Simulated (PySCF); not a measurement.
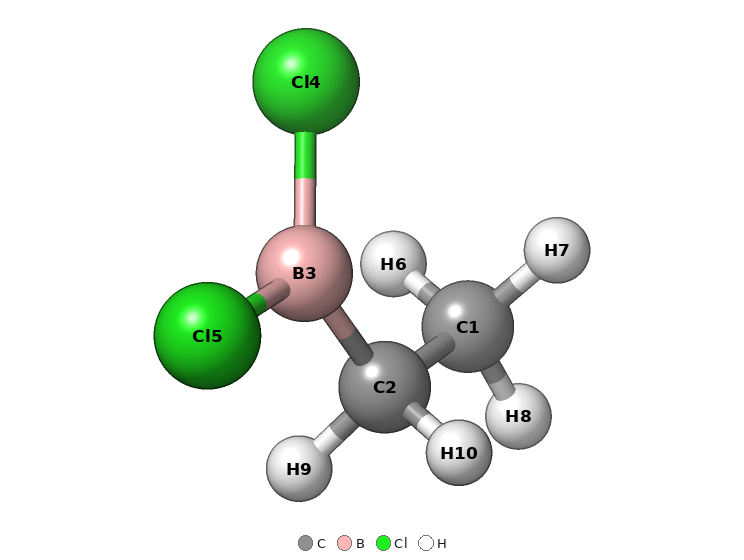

The computed structure is the end point of a PBE0-D3(BJ)/def2-SVP optimisation. No frequency run is at hand to confirm it as a minimum. Method: TDDFT PBE0/def2-SVPD, vertical, gas phase, core orbitals frozen in the response (PySCF 2.14.0), and the same with a continuum solvent (IEF-PCM, Bondi radii x 1.2, gas-phase geometry).

How do dipole (D), HOMO–LUMO gap (eV), lowest singlet (eV) change in chloroform (ε = 4.7), dichloromethane (ε = 8.9)?

| medium | dipole (D) | HOMO–LUMO gap (eV) | lowest singlet (eV) |
| --- | --- | --- | --- |
| gas phase | 1.58 | 7.66 | 5.99 |
| chloroform | 1.93 | 7.68 | 6.00 |
| dichloromethane | 2.00 | 7.68 | 6.00 |

Time and hardware: 3 timed runs behind this (TDDFT PBE0/def2-SVPD; inputs of 10 atoms) took 32 to 49 s of wall time each, on one thread (processor not recorded).
